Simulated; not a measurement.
**MoS2 sheet: levels of theory**

The task, for MoS2 sheet: compare levels of theory; the runs are relaxing the atoms and single point.

Program: an electronic-structure code. Level of theory: DFT PBE, scalar-relativistic, plane waves, PAW, and further levels as typed in the inputs. These are calculated values, not measurements.

## Step 1: The starting structure

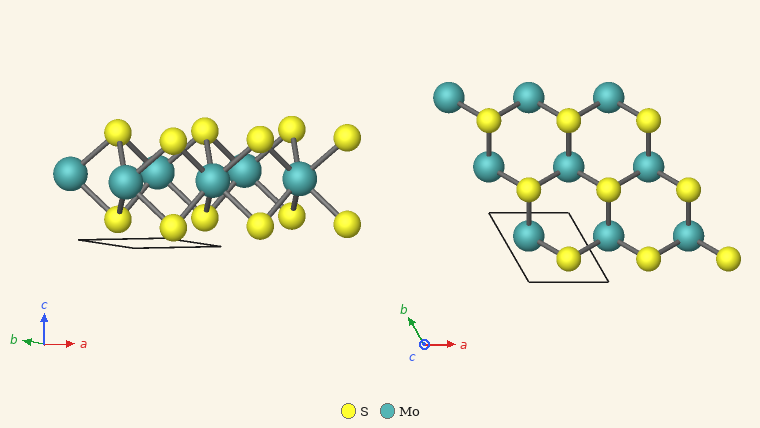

The starting structure, seen from the side (left, normal up) and from above (right) (sulfur yellow, molybdenum teal). 3×3×1 cells are drawn.

As a file:

```xyz
3
Lattice="3.1600 0.0000 0.0000 -1.5800 2.7366 0.0000 0.0000 0.0000 21.1300" Properties=species:S:1:pos:R:3 pbc="T T T"
S     1.5800    0.9122    9.0000
Mo    0.0000    1.8244   10.5650
S     1.5800    0.9122   12.1300
```

## Step 2: Relaxing the atoms: MoS2 sheet, no spin

File input.yaml:

```yaml
crystal:
  lattice:
    - [3.16, 0.0, 0.0]
    - [-1.58, 2.736640276, 0.0]
    - [0.0, 0.0, 21.13]
  atoms:
    - { symbol: S, position: [0.6666666667, 0.3333333333, 0.42593469] }
    - { symbol: Mo, position: [0.3333333333, 0.6666666667, 0.5] }
    - { symbol: S, position: [0.6666666667, 0.3333333333, 0.57406531] }
  periodic: [true, true, false]
scf:
  occupations: { method: gaussian, width: 0.02 }
  n_extra_bands: 6
output:
  forces: true
  stress: false
  write_density: true
  write_potential: true
  elf: true
  volumetric_format: npy
kpoints:
  mp_grid: { grid: [12, 12, 1] }
hamiltonian:
  xc: pbe
relax:
  f_tol: 0.003
  max_steps: 100
```

On the command line:

```bash
dft run input.yaml --threads 8 --pin off --max-ram 32768MiB --backend cpu --events-out ev --progress --plain --runs-dir out
```

The log of the run, cut to the lines that bear on the results:

```text
Warning: crystal.periodic: the lattice vector that does not repeat stood 0.000° off the slab's normal, 21.130 Å along it as the deck builds it. The run solves the slab on a vector along the normal, 30.060 Å long, with every atom where it was (on the deck's vector they left 18.00 Å outside [...]
Warning: RAYON_NUM_THREADS=8 ignored (pool sized by the plan → 8); use --threads N
[...]
scf.n_extra_bands = 6 over 13 filled bands (N_el = 26.0): the run solves 19 bands
[...]
Pseudopotentials: kind: paw
Pseudopotential: S, paw, valence charge 6, recommended cutoff 420 eV (normal), S.paw
Pseudopotential: Mo, paw, valence charge 14, recommended cutoff 420 eV (normal), Mo.paw
Functional definition: PBE
[...]
Crystal: 3 atoms, lattice volume = 259.952 Å³
Basis set: ecut = 420 eV, 5009 PW (Γ), exchange–correlation on 48×48×432 points (8 copies of the dense FFT grid, shifted against one another)
Bands: 19, of which v1, the nominal top of the filled ones, is band 13 counted from 1 (12 counted from 0)
Symmetry: 12 space group operations
Space group: P-6m2 (ITA 187), of the structure as read, at distance tolerance 6.4e-5 Å
k-points: 19 of 144 (time reversal used)
[...]
SCF iter   1: F=—  HF=-6762.800955 eV  |F-HF|=—  |Δ(HF+E_count)|=         —  Δρ=2.51e-3  dr2=5.76e-3  ethr=1.77e-3  ⟨swp⟩=17.7  Hψ=3970  notcnv=0
[...]
relax step   1: F+E_penalty+E_count = -6762.80987036 eV  Δ(F+E_penalty+E_count) = +0.000e0 eV  max|allowed force component| = 1.121e-1 eV/Å  Δτ_max = 0.0000 Å  (7 SCF iters, dr2 threshold 2.25e-7 eV, accepted)
[...]
relax step   3: F+E_penalty+E_count = -6762.81053621 eV  Δ(F+E_penalty+E_count) = -1.145e-4 eV  max|allowed force component| = 1.879e-4 eV/Å  Δτ_max = 0.0025 Å  (5 SCF iters, dr2 threshold 1.34e-7 eV, accepted)
[...]
relax step   4: F+E_penalty+E_count = -6762.81053621 eV  Δ(F+E_penalty+E_count) = -2.660e-9 eV  max|allowed force component| = 1.541e-4 eV/Å  Δτ_max = 0.0000 Å  (4 SCF iters, accepted)
NSCF: frozen V_eff on 19 k-points
[...]
SCF converged after 4 iterations
Free energy (F): -6762.810536 eV
[...]
E sigma→0 (E₀):  -6762.810536 eV
Fermi energy:    -5.038065 eV
[...]
--- Forces (eV/Å), atoms counted from 1 ---
  atom   1  S     -0.00000000    -0.00000000    -0.00015408
  atom   2  Mo     0.00000000    -0.00000000     0.00000000
  atom   3  S     -0.00000000    -0.00000000     0.00015408
[...]
--- Band table (eV; the first three rows and the last of 19) ---
  k-point 0: bands = ["-66.7657", "-40.9168", "-40.6824", "-40.6824", "-20.0582", "-18.7650", "-11.5714", "-8.4760", "-8.4760", "-7.7678", "-7.3612", "-7.3612", "-6.0017", "-3.1008", "-3.1008", "-2.8733", "-2.8733", "-0.5026", "-0.3614"]
[...]
--- Relaxed structure (4 steps of the walk, 4 accepted, 0 SCFs on fresh bases) ---
  F+E_penalty+E_count = -6762.81053621 eV   max|allowed force component| = 1.541e-4 eV/Å
  cell:  # Å, volume = 259.9524 Å³
    - [3.160000000023772, 0.0, 0.0]
    - [-1.580000000011886, 2.736640275979413, 0.0]
    - [0.0, 0.0, 30.060000001200002]
  atoms:
    - { symbol: S, position: [0.6666666666666666, 0.3333333333333333, 0.2992033344119724] }
    - { symbol: Mo, position: [0.3333333333333333, 0.6666666666666666, 0.35146373917425955] }
    - { symbol: S, position: [0.6666666666666666, 0.3333333333333333, 0.40372414393654676] }
```

Run time: 4.2 s. Hardware: 8 threads of Arm Neoverse V2, shared host; peak memory 0.67 GiB.

The steps of the relaxation:

| step | E - E(step 1) (eV/cell) | largest force component (eV/Å) |
| --- | --- | --- |
| 1 | 0.0000 | 0.1121 |
| 2 | -0.0006 | 0.0463 |
| 3 | -0.0007 | 0.0002 |
| 4 | -0.0007 | 0.0002 |

Step 1 is the start.

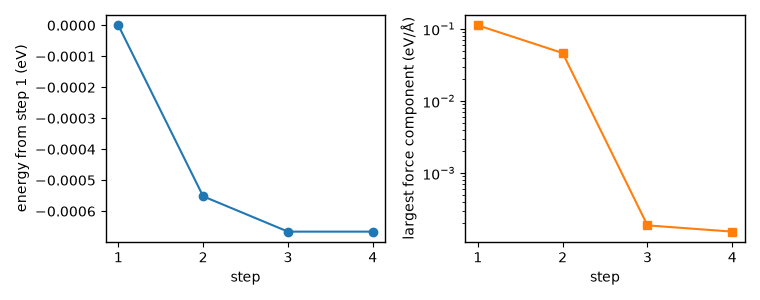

Energy and largest force along the relaxation.

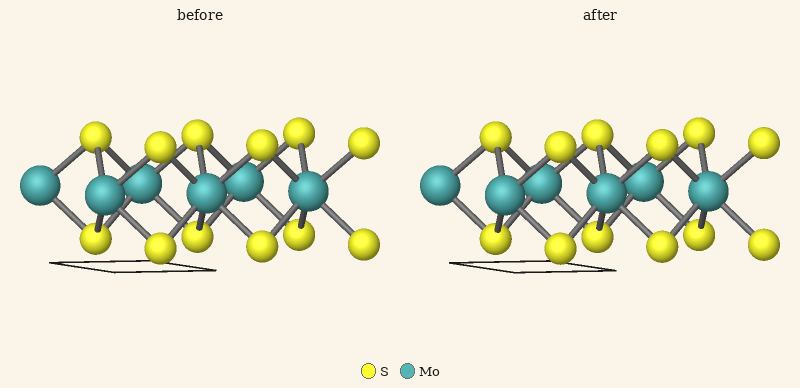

Before and after, at one scale. The change is too small to see at this scale.

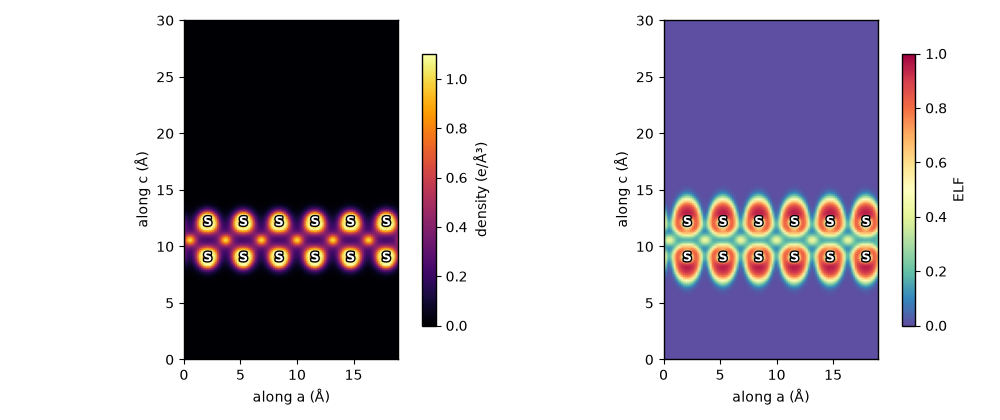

Density (left) and ELF (right) in a lattice plane of the grid's cell (edges 3.16 and 30.06 Å, at 0.333 of the third edge), which holds S. Only atoms in the plane are labelled; the density scale stops at 1.10 e/Å³. Both are smooth fields of the valence electrons: close to the nuclei they are not physical.

Maxima of ELF outside the ion cores: 0.95 beside S, off the lines to its neighbours, 0.8 Å from S; 0.86 on the S–Mo line, 0.8 Å from S; 0.46 between the atoms, 1.8 Å from Mo.

## Step 3: Single point: PBE with spin-orbit coupling

It takes the final geometry of step 2.

File input.yaml:

```yaml
crystal:
  lattice:
    - [3.16, 0.0, 0.0]
    - [-1.58, 2.736640276, 0.0]
    - [0.0, 0.0, 30.0600000012]
  atoms:
    - { symbol: S, position: [0.6666666667, 0.3333333333, 0.2992033344] }
    - { symbol: Mo, position: [0.3333333333, 0.6666666667, 0.3514637392] }
    - { symbol: S, position: [0.6666666667, 0.3333333333, 0.4037241439] }
  periodic: [true, true, false]
scf:
  occupations: { method: gaussian, width: 0.01 }
  n_extra_bands: 8
output:
  eigenvalues: true
  eigenstates:
    kpoints:
      - [0.0, 0.0, 0.0]
      - [0.016667, 0.016667, 0.0]
      - [0.033333, 0.033333, 0.0]
      - [0.05, 0.05, 0.0]
      - [0.066667, 0.066667, 0.0]
      - [0.1, 0.1, 0.0]
      - [0.133333, 0.133333, 0.0]
      - [0.166667, 0.166667, 0.0]
      - [0.2, 0.2, 0.0]
      - [0.233333, 0.233333, 0.0]
      - [0.25, 0.25, 0.0]
      - [0.266667, 0.266667, 0.0]
      - [0.283333, 0.283333, 0.0]
      - [0.3, 0.3, 0.0]
      - [0.316667, 0.316667, 0.0]
      - [0.333333, 0.333333, 0.0]
      - [0.35, 0.35, 0.0]
      - [0.366667, 0.366667, 0.0]
      - [0.383333, 0.383333, 0.0]
      - [0.4, 0.4, 0.0]
      - [0.025, 0.0, 0.0]
      - [0.05, 0.0, 0.0]
      - [0.075, 0.0, 0.0]
      - [0.1, 0.0, 0.0]
      - [0.5, 0.0, 0.0]
    top_band: c8
    e_range: [-2.5, 3]
kpoints:
  mp_grid: { grid: [12, 12, 1] }
hamiltonian:
  xc: pbe
  pseudopotentials: { kind: paw_fr }
magnetization:
  noncollinear: true
  spin_orbit: true
```

On the command line:

```bash
dft run input.yaml --threads 8 --pin off --max-ram 32768MiB --backend cpu --events-out ev --progress --plain --runs-dir out
```

The log of the run, cut to the lines that bear on the results:

```text
Warning: RAYON_NUM_THREADS=8 ignored (pool sized by the plan → 8); use --threads N
scf.n_extra_bands = 8 over 26 filled bands (N_el = 26.0): the run solves 34 bands
[...]
Pseudopotentials: kind: paw_fr
Pseudopotential: S, paw_fr, valence charge 6, recommended cutoff 420 eV (normal), S.paw#standard-fr
Pseudopotential: Mo, paw_fr, valence charge 14, recommended cutoff 420 eV (normal), Mo.paw#standard-fr
Functional definition: PBE
[...]
non-collinear run that drives no moment, with spin-orbit: no starting moment large enough to seed its density (crystal.atoms[].spin), no starting occupations that ask for one, no magnetisation constraint and no magnetic field, so the semilocal B_xc is pinned to zero
Crystal: 3 atoms, lattice volume = 259.952 Å³
Basis set: ecut = 420 eV, 5009 PW (Γ)
Bands: 34, of which v1, the nominal top of the filled ones, is band 26 counted from 1 (25 counted from 0)
[...]
SCF iter   1: F=—  HF=-6765.448096 eV  |F-HF|=—  |Δ(HF+E_count)|=         —  Δρ=4.02e-2  dr2=6.45e0  dr2_m=0.00e0 (ungated)  ethr=3.10e-3  |M|=0.00e0 ∫|m|=0.00e0 μB  |m|>n=0.0e0 m-floor=0.0e0 τ_xc=0.0e0  β_m=0.30  ⟨swp⟩=20.3  Hψ=6137  notcnv=0
[...]
SCF iter  10: F=-6763.989017 eV  HF=-6763.989017 eV  |F-HF|=4.22e-10  |Δ(HF+E_count)|=   1.06e-8  Δρ=1.07e-6  dr2=1.38e-9  dr2_m=0.00e0 (ungated)  ethr=3.85e-10  |M|=0.00e0 ∫|m|=0.00e0 μB  |m|>n=0.0e0 m-floor=0.0e0 τ_xc=0.0e0  ⟨swp⟩=15.7  Hψ=2870  notcnv=0
[...]
NSCF: frozen V_eff on 25 k-points
SCF converged after 10 iterations
Magnetization: |M| = 0.0000 μB,  M = (+0.0000, +0.0000, +0.0000) μB
Absolute magnetization: 0.0000 μB (∫|m|)
  site 0: m = (+0.0000, +0.0000, +0.0000) μB, |m| = 0.0000 μB  (R = 0.99 Å)
  site 1: m = (+0.0000, +0.0000, +0.0000) μB, |m| = 0.0000 μB  (R = 0.99 Å)
  site 2: m = (+0.0000, +0.0000, +0.0000) μB, |m| = 0.0000 μB  (R = 0.99 Å)
Free energy (F): -6763.989017 eV
[...]
E sigma→0 (E₀):  -6763.989017 eV
Fermi energy:    -5.001833 eV
[...]
--- Band table (eV; the first three rows and the last of 19) ---
[...]
```

Wall time 18 s (8 threads of Arm Neoverse V2, shared host); peak memory 1.6 GiB.

## Step 4: Single point: LDA with spin-orbit coupling

It takes the final geometry of step 2.

Changes to input.yaml since step 3:

```diff
@@ -47,3 +47,3 @@
 hamiltonian:
-  xc: pbe
+  xc: lda
   pseudopotentials: { kind: paw_fr }
```

On the command line:

```bash
dft run input.yaml --threads 8 --pin off --max-ram 32768MiB --backend cpu --events-out ev --progress --plain --runs-dir out
```

The log of the run, cut to the lines that bear on the results:

```text
Warning: RAYON_NUM_THREADS=8 ignored (pool sized by the plan → 8); use --threads N
scf.n_extra_bands = 8 over 26 filled bands (N_el = 26.0): the run solves 34 bands
[...]
Pseudopotentials: kind: paw_fr
Pseudopotential: S, paw_fr, valence charge 6, recommended cutoff 420 eV (normal), S.paw#standard-fr
Pseudopotential: Mo, paw_fr, valence charge 14, recommended cutoff 420 eV (normal), Mo.paw#standard-fr
Functional definition: SPW92
[...]
non-collinear run that drives no moment, with spin-orbit: no starting moment large enough to seed its density (crystal.atoms[].spin), no starting occupations that ask for one, no magnetisation constraint and no magnetic field, so the semilocal B_xc is pinned to zero
Crystal: 3 atoms, lattice volume = 259.952 Å³
Basis set: ecut = 420 eV, 5009 PW (Γ)
Bands: 34, of which v1, the nominal top of the filled ones, is band 26 counted from 1 (25 counted from 0)
[...]
SCF iter   1: F=—  HF=-6587.383305 eV  |F-HF|=—  |Δ(HF+E_count)|=         —  Δρ=3.99e-2  dr2=6.14e0  dr2_m=0.00e0 (ungated)  ethr=3.10e-3  |M|=0.00e0 ∫|m|=0.00e0 μB  |m|>n=0.0e0 m-floor=0.0e0 τ_xc=0.0e0  β_m=0.30  ⟨swp⟩=19.5  Hψ=6137  notcnv=0
[...]
SCF iter   9: F=-6585.879888 eV  HF=-6585.879888 eV  |F-HF|=3.22e-8  |Δ(HF+E_count)|=   2.15e-7  Δρ=6.19e-6  dr2=5.10e-8  dr2_m=0.00e0 (ungated)  ethr=3.85e-10  |M|=0.00e0 ∫|m|=0.00e0 μB  |m|>n=0.0e0 m-floor=0.0e0 τ_xc=0.0e0  ⟨swp⟩=15.7  Hψ=3154  notcnv=0
[...]
NSCF: frozen V_eff on 25 k-points
SCF converged after 9 iterations
Magnetization: |M| = 0.0000 μB,  M = (+0.0000, +0.0000, +0.0000) μB
Absolute magnetization: 0.0000 μB (∫|m|)
  site 0: m = (+0.0000, +0.0000, +0.0000) μB, |m| = 0.0000 μB  (R = 0.99 Å)
  site 1: m = (+0.0000, +0.0000, +0.0000) μB, |m| = 0.0000 μB  (R = 0.99 Å)
  site 2: m = (+0.0000, +0.0000, +0.0000) μB, |m| = 0.0000 μB  (R = 0.99 Å)
Free energy (F): -6585.879888 eV
[...]
E sigma→0 (E₀):  -6585.879888 eV
Fermi energy:    -5.246961 eV
[...]
--- Band table (eV; the first three rows and the last of 19) ---
[...]
```

It took 18 s on 8 threads of Arm Neoverse V2, shared host; peak memory 1.6 GiB.

(Part 1 of 2 ends here.)
